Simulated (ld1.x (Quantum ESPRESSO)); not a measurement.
**Sn: generating and testing an ultrasoft potential**

Task: generate the file, and judge it by its errors in other configurations, its logarithmic derivatives, its ghosts and its cutoff.

Method: ld1.x (Quantum ESPRESSO) 7.5, PBEsol, scalar-relativistic.

**1. Settings**

Typed settings, in words:

* element: tin (Sn, Z = 50)
* type: ultrasoft
* frozen core: [Ar] 3d10
* valence charge: 22
* reference configuration: 4s2 4p6 4d10 5s2 5p1.5 (charge +0.5)
* partial waves: 4s (bound): rcut 1.15, rcutus 1.25 bohr; 5s (bound): rcut 1.15, rcutus 1.25 bohr; 4p (bound): rcut 1.15, rcutus 1.35 bohr; 5p (bound): rcut 1.15, rcutus 1.35 bohr; 4d (bound): rcut 1.00, rcutus 1.20 bohr; 4d channel at -1.65 Ry: rcut 1.00, rcutus 1.20 bohr
* local potential: all-electron potential smoothed inside 1.10 bohr (lloc = -2)
* core correction: not asked for
* augmentation charge: built from norm-conserving waves at rcut, not smoothed further

An earlier all-electron run gives the scale for the radii.

All-electron outer shells of the reference configuration (PBEsol, scalar-relativistic, ld1.x):

```json
{"shell": "3p", "level (eV)": "-702.28", "outermost node (bohr)": "0.14", "outermost maximum (bohr)": "0.30"}
{"shell": "3d", "level (eV)": "-477.18", "outermost node (bohr)": "–", "outermost maximum (bohr)": "0.25"}
{"shell": "4s", "level (eV)": "-137.54", "outermost node (bohr)": "0.40", "outermost maximum (bohr)": "0.74"}
{"shell": "4p", "level (eV)": "-93.36", "outermost node (bohr)": "0.41", "outermost maximum (bohr)": "0.79"}
{"shell": "4d", "level (eV)": "-29.58", "outermost node (bohr)": "0.39", "outermost maximum (bohr)": "0.88"}
{"shell": "5s", "level (eV)": "-14.08", "outermost node (bohr)": "0.98", "outermost maximum (bohr)": "1.99"}
{"shell": "5p", "level (eV)": "-6.85", "outermost node (bohr)": "1.09", "outermost maximum (bohr)": "2.49"}
```

**2. Generation**

Input file Sn.in:

```
 &input
   title='Sn', zed=50., rel=1, dft='PBESOL', iswitch=3,
   config='[Kr] 4d10 5s2 5p1.5',
   nld=3, rlderiv=1.50, eminld=-12.0, emaxld=5.0, deld=0.04
 /
 &inputp
   pseudotype=3, tm=.true., lloc=-2, rcloc=1.10,
   nlcc=.false.,
   file_pseudopw='Sn.UPF', file_wfcaegen='ae.wfc', file_wfcncgen='nc.wfc', file_beta='beta', file_chi='chi', file_wfcusgen='us.wfc'
 /
6
4S  1  0   2.00   0.00  1.15  1.25  0.0
5S  2  0   2.00   0.00  1.15  1.25  0.0
4P  2  1   6.00   0.00  1.15  1.35  0.0
5P  3  1   1.50   0.00  1.15  1.35  0.0
4D  3  2  10.00   0.00  1.00  1.20  0.0
4D  3  2   0.00  -1.65  1.00  1.20  0.0
 &test
   configts(1)='4s2 4p6 4d10 5s2 5p1.5'
 /
```

Command:

```console
$ ld1.x < Sn.in > Sn.out
```

Output in Sn.out (without the banner and most projector matrices):

```text
     Program LD1 v.7.5
     --------------------------- All-electron run ----------------------------

     Sn
     scalar relativistic calculation

     atomic number is 50.00
     dft =PBESOL   lsd =0 sic =0 latt =0  beta=0.20 tr2=1.0E-14
     Exchange-correlation= PBESOL
                           (   1   4  10   8   0   0   0)
     mesh =1243 r(mesh) = 100.78374 a.u. xmin = -7.00 dx = 0.01250
     1 Ry =  13.60569312 eV, c = 137.03599908

     n l     nl                  e(Ry)          e(Ha)          e(eV)
     1 0     1S 1( 2.00)     -2131.6673     -1065.8336    -29002.8111
     2 0     2S 1( 2.00)      -322.0606      -161.0303     -4381.8572
     2 1     2P 1( 6.00)      -289.1918      -144.5959     -3934.6546
     3 0     3S 1( 2.00)       -62.3556       -31.1778      -848.3916
     3 1     3P 1( 6.00)       -51.6164       -25.8082      -702.2774
     4 0     4S 1( 2.00)       -10.1087        -5.0544      -137.5363
     4 1     4P 1( 6.00)        -6.8616        -3.4308       -93.3563
     3 2     3D 1(10.00)       -35.0724       -17.5362      -477.1846
     4 2     4D 1(10.00)        -2.1738        -1.0869       -29.5765
     5 0     5S 1( 2.00)        -1.0352        -0.5176       -14.0848
     5 1     5P 1( 1.50)        -0.5036        -0.2518        -6.8514

     final scf error:  9.6E-15 reached in  25 iterations

     Etot =  -12348.715617 Ry,   -6174.357808 Ha, -168012.835147 eV

     Ekin =   12892.257270 Ry,    6446.128635 Ha,  175408.096074 eV
     Encl =  -29854.110539 Ry,  -14927.055269 Ha, -406185.866451 eV
     Eh   =    4936.920678 Ry,    2468.460339 Ha,   67170.227713 eV
     Exc  =    -323.783026 Ry,    -161.891513 Ha,   -4405.292484 eV

     normalization and overlap integrals

     s(1S/1S) =  1.000000  <r> =   0.0291  <r2> =    0.0011  r(max) =   0.0188
     s(2S/2S) =  1.000000  <r> =   0.1256  <r2> =    0.0186  r(max) =   0.1068
     s(2P/2P) =  1.000000  <r> =   0.1096  <r2> =    0.0147  r(max) =   0.0853
     s(3S/3S) =  1.000000  <r> =   0.3396  <r2> =    0.1318  r(max) =   0.3090
     s(3P/3P) =  1.000000  <r> =   0.3379  <r2> =    0.1325  r(max) =   0.3013
     s(4S/4S) =  1.000000  <r> =   0.8186  <r2> =    0.7584  r(max) =   0.7412
     s(4P/4P) =  1.000000  <r> =   0.8859  <r2> =    0.8974  r(max) =   0.7890
     s(3D/3D) =  1.000000  <r> =   0.3147  <r2> =    0.1176  r(max) =   0.2498
     s(4D/4D) =  1.000000  <r> =   1.0989  <r2> =    1.4372  r(max) =   0.8829
     s(5S/5S) =  1.000000  <r> =   2.3481  <r2> =    6.2732  r(max) =   1.9897
     s(5P/5P) =  1.000000  <r> =   3.0352  <r2> =   10.6380  r(max) =   2.4917

     ------------------------ End of All-electron run ------------------------

     --------------------- Generating US pseudopotential ---------------------

      Generating local potential from pseudized AE potential:
      Matching radius rcloc =   1.1000
      Enforcing V''(0)=0 (lloc=-2)

      Local pseudo, rcloc= 1.092 Estimated cut-off energy=    26.60 Ry

      Wfc   4S  rcut= 1.148  Using Troullier-Martins method
      Wfc-us  4S rcutus= 1.237  Estimated cut-off energy=    35.46 Ry

      Wfc   5S  rcut= 1.148  Using Troullier-Martins method
      Wfc-us  5S rcutus= 1.237  Estimated cut-off energy=    70.30 Ry

      Wfc   4P  rcut= 1.148  Using Troullier-Martins method
      Wfc-us  4P rcutus= 1.334  Estimated cut-off energy=    47.69 Ry

      Wfc   5P  rcut= 1.148  Using Troullier-Martins method
      Wfc-us  5P rcutus= 1.334  Estimated cut-off energy=    87.01 Ry

      Wfc   4D  rcut= 0.988  Using Troullier-Martins method
      Wfc-us  4D rcutus= 1.207  Estimated cut-off energy=    79.20 Ry

      Wfc   4D  rcut= 0.988  Using Troullier-Martins method
      Wfc-us  4D rcutus= 1.207  Estimated cut-off energy=    80.91 Ry

     ------------------- End of pseudopotential generation -------------------

     [... the all-electron block is printed once more ...]


     Computing logarithmic derivative in   1.50192
     Message from routine run_pseudo:
     Warning: convergence not achieved
     Computing logarithmic derivative in   1.50192
     Computing the partial wave expansion
     R is outside the sphere for l=    0 j= 0.00
     R is outside the sphere for l=    0 j= 0.00
     R is outside the sphere for l=    1 j= 0.00
     R is outside the sphere for l=    1 j= 0.00
     R is outside the sphere for l=    2 j= 0.00
     R is outside the sphere for l=    2 j= 0.00

     ---------------------- Testing the pseudopotential ----------------------

     Sn
     scalar relativistic calculation

     atomic number is 50.00   valence charge is 22.00
     dft =PBESOL   lsd =0 sic =0 latt =0  beta=0.20 tr2=1.0E-14
     mesh =1243 r(mesh) = 100.78374 xmin = -7.00 dx = 0.01250

     n l     nl             e AE (Ry)        e PS (Ry)    De AE-PS (Ry)
     1 0     4S   1( 2.00)      -10.10873      -10.42023        0.31150  !
     2 1     4P   1( 6.00)       -6.86156       -7.15897        0.29742  !
     3 2     4D   1(10.00)       -2.17383       -2.44399        0.27016  !
     2 0     5S   1( 2.00)       -1.03521       -0.88642       -0.14879  !
     3 1     5P   1( 1.50)       -0.50357       -0.49082       -0.01275  !

     eps = 3.3E-12  iter =201

     Etot =  -12348.715617 Ry,   -6174.357808 Ha, -168012.835147 eV
     Etotps =  -427.002947 Ry,    -213.501474 Ha,   -5809.671060 eV

     Ekin =     161.711048 Ry,      80.855524 Ha,    2200.190900 eV
     Encl =    -885.065574 Ry,    -442.532787 Ha,  -12041.930600 eV
     Ehrt =     346.970360 Ry,     173.485180 Ha,    4720.772238 eV
     Ecxc =     -34.516622 Ry,     -17.258311 Ha,    -469.622572 eV
     Epseu=     -16.102158 Ry,      -8.051079 Ha,    -219.081026 eV

     ---------------------- End of pseudopotential test ----------------------
```

Wall time 6.1 s (1 thread of Neoverse-V1, shared host). (Generation and the later configuration tests together.)

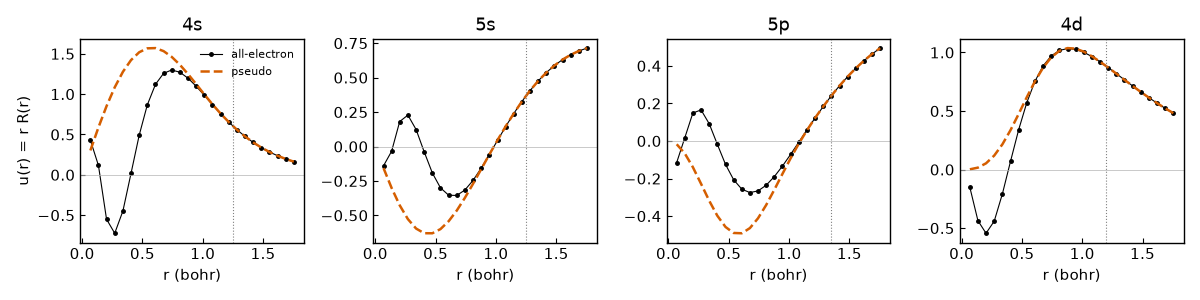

Bound waves of the atom and their pseudo partners (4s, 5s, 5p, 4d), with the matching radii dotted. The curves join 26 sampled radii, too few to resolve the innermost nodes.

[end of part 1 of 2]
